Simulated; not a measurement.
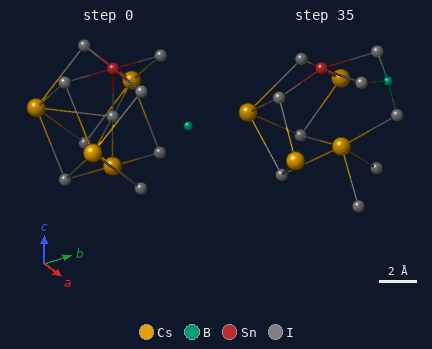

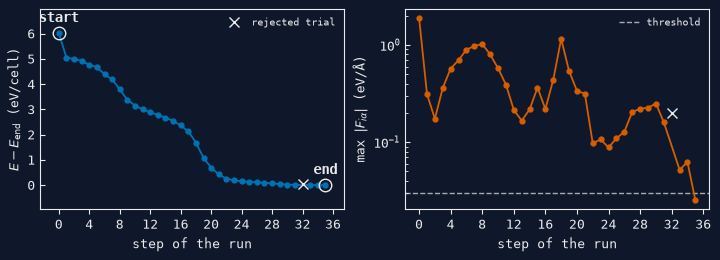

First and last geometry of a relaxation of a defect cell of composition Cs8BSn7I24, with the history of the run. The picture is a ball-and-stick view of the atoms within 5.8 Å of the atom that moves most (axes of the cell of the calculation (origin shifted)), seen from a free direction.

These are results of DFT, PBEsol, PAW, plane waves, not measurements. Settings: plane-wave cutoff 420 eV; k-point mesh 1 × 1 × 1; mesh shifted by (0.25, 0.25, 0.25); collinear spin; atoms relaxed in a fixed cell; force threshold 0.03 eV/Å; at most 80 steps.

> Read the history and describe the run.

It converged. After 34 accepted moves (35 points after the start) the energy has fallen by 6.021 eV per cell of the calculation. The largest force component goes from 1.9 to 0.025 eV/Å. The line search rejected the trial step at point 32 of the run, counted from 0. The largest move is that of an I atom, 3.95 Å along [3 3 1]. Largest moves by element: I 3.95 Å, B 2.87 Å, Cs 1.53 Å, Sn 0.42 Å. The lattice vectors keep their values. Among the contacts that change: Cs–I 4.382 → 8.626 Å, Cs–I 4.319 → 6.762 Å, Cs–I 4.357 → 6.713 Å, B–I 4.314 → 2.146 Å. New near contacts form, among them: B–I (4.27 → 2.25 Å), B–I (4.30 → 2.25 Å), B–I (4.31 → 2.15 Å). Near contacts open, among them: Cs–I (4.32 → 6.76 Å), Cs–I (4.34 → 5.65 Å), Cs–I (4.35 → 5.67 Å), Cs–I (4.36 → 6.71 Å). Among the angles between lasting bonds that change: I–Cs–I 179.6° → 120.5°, I–Cs–I 178.3° → 123.4°, I–Cs–I 89.9° → 139.2°. The program noted that the starting moments weren't kept.

The PBEsol relaxation behind this (40 atoms in its input) took 1.8 min of wall time on one NVIDIA H100 GPU, with 4 threads of AMD EPYC 7R13. Command: `dft run in.yaml --threads 4 --pin off --max-ram 42750MiB --runs-dir r --events-out ev --progress --plain --backend cuda --devices 0, --max-vram 37GiB`. The host was shared with other jobs. The program was a development build.
